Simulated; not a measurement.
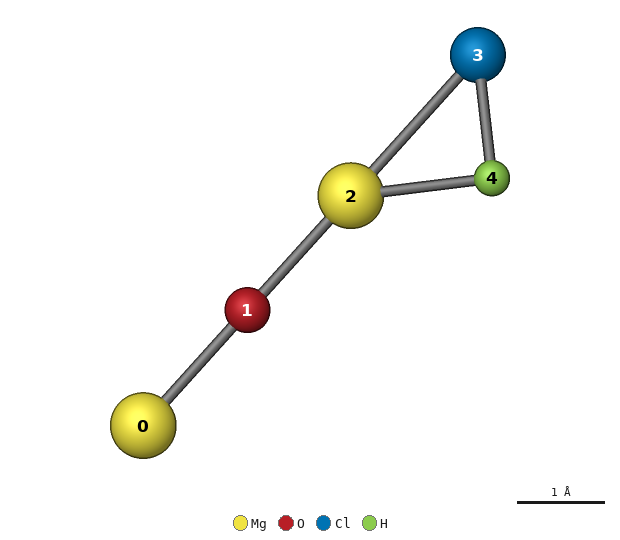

The picture shows the input geometry. Atoms are numbered from 0, in the order of the input.

The calculation was set up as follows.

```yaml
crystal:
  periodic: [false, false, false]
  atoms:
    - {symbol: Mg, position_ang: [-1.395259, 0.794802, 0.989137]}
    - {symbol: O, position_ang: [-0.067455, 0.039231, 0.048415]}
    - {symbol: Mg, position_ang: [1.248546, -0.711198, -0.884021]}
    - {symbol: Cl, position_ang: [2.864515, -1.633930, -2.031749]}
    - {symbol: H, position_ang: [2.313583, -2.043957, -0.665275]}
basis:
  gaussian: {orbitals: def2-SVP}
hamiltonian: {xc: pbe, dispersion: d4}
relax: {f_tol: 0.03, max_steps: 250}
```

It was started with:

```sh
dft run in.yaml --threads 2 --pin off --events-out ev --progress --plain --max-ram 4352MiB
```

What the program printed (its end):

```
754 factors; their error is unknown
mean field -25455.27338957 eV, -935.4640428626 hartree, gradient 1.1e-5 eV, S^2 0.000000; 1 other end points of the search recorded, 0 dependent functions left out
the calculation of the forces begins
reference -25455.27343717 eV, -935.4640446119 hartree; 25, 25 occupied and 48, 48 virtual orbitals, 754 factors
Total energy: -25455.35614786 eV, -935.4670841739 hartree
Atom 0 at     0.538083     0.562454    -1.556611 Å, force     0.002346    -0.007420     0.007912 eV/Å
Atom 1 at     1.021305    -0.783682    -0.452732 Å, force     0.001898    -0.000285    -0.002644 eV/Å
Atom 2 at     1.506649    -2.140471     0.662176 Å, force    -0.006923     0.008292    -0.002118 eV/Å
Atom 3 at    -0.055849     2.214155    -2.906984 Å, force     0.003749    -0.009721     0.006985 eV/Å
Atom 4 at     1.953742    -3.407508     1.710658 Å, force    -0.001070     0.009134    -0.010134 eV/Å
Dipole moment:     0.088935    -0.239046     0.190962 e Å
```

Time and hardware: the calculation behind this (5 atoms in its input) took 63 s of wall time on 2 threads of Arm Neoverse V2. The host was shared, so the time is rough. The program was a development build.
